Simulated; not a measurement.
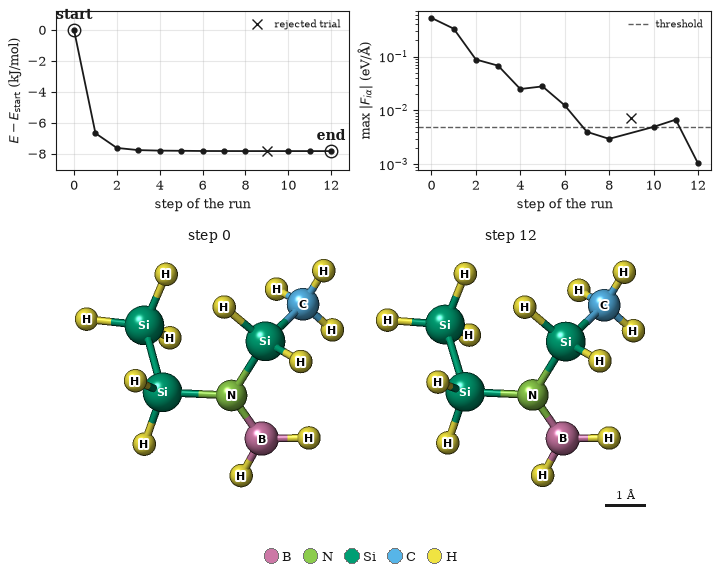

First and last geometry of a relaxation of CH$_{12}$BNSi$_{3}$, with the history of the run. A ball-and-stick model, seen at a tilt.

The start comes from PBE-D4/def2-SVP.

Level of theory: RKS PBE0-D4/def2-TZVP.

Input file:
```yaml
crystal:
  periodic: [false, false, false]
  atoms:
    - {symbol: B, position_ang: [-1.059090, 0.892709, 1.812841]}
    - {symbol: N, position_ang: [0.032113, 0.421642, 1.038581]}
    - {symbol: Si, position_ang: [0.251337, -1.358042, 0.899888]}
    - {symbol: C, position_ang: [-1.091142, -2.107442, -0.182188]}
    - {symbol: Si, position_ang: [1.096796, 1.533837, 0.127502]}
    - {symbol: Si, position_ang: [0.753322, 1.207020, -2.182103]}
    - {symbol: H, position_ang: [-1.287067, 2.086948, 1.904215]}
    - {symbol: H, position_ang: [-1.774268, 0.081985, 2.385454]}
    - {symbol: H, position_ang: [0.240357, -1.955451, 2.277604]}
    - {symbol: H, position_ang: [1.607777, -1.569689, 0.278363]}
    - {symbol: H, position_ang: [-2.091658, -1.918655, 0.256604]}
    - {symbol: H, position_ang: [-0.953279, -3.204414, -0.274255]}
    - {symbol: H, position_ang: [-1.066841, -1.668591, -1.200499]}
    - {symbol: H, position_ang: [2.536468, 1.248975, 0.469251]}
    - {symbol: H, position_ang: [0.763305, 2.944563, 0.520734]}
    - {symbol: H, position_ang: [-0.672590, 1.538593, -2.536436]}
    - {symbol: H, position_ang: [1.674153, 2.072271, -3.001904]}
    - {symbol: H, position_ang: [1.002706, -0.235061, -2.542053]}
basis:
  gaussian: {orbitals: def2-TZVP}
hamiltonian: {xc: pbe0, dispersion: d4}
relax: {f_tol: 0.005, max_steps: 150}
```

Command:
```bash
dft run in.yaml --threads 4 --pin off --events-out ev --progress --plain --max-ram 11315MiB
```

Q: Read the history and describe the run.

A: It converged. After 11 accepted moves (12 points after the start) the energy has fallen by 7.82 kJ/mol. The largest force component goes from 0.52 to 0.0011 eV/Å. The line search rejected the trial step at point 9 of the run, counted from 0. H15 moves most after the best rigid fit: 0.090 Å. Largest moves by element: H 0.090 Å, Si 0.052 Å, B 0.036 Å, C 0.028 Å, N 0.024 Å. Among the contacts that change: N2–Si3 1.798 → 1.762 Å, N2–Si5 1.789 → 1.755 Å, B1–H7 1.219 → 1.199 Å, Si3–C4 1.880 → 1.860 Å.

Cost: the PBE0-D4/def2-TZVP relaxation behind this (18 atoms in its input) took 1.8 min (wall time) on 4 threads of Arm Neoverse V2. The host was shared, and the program was a development build.
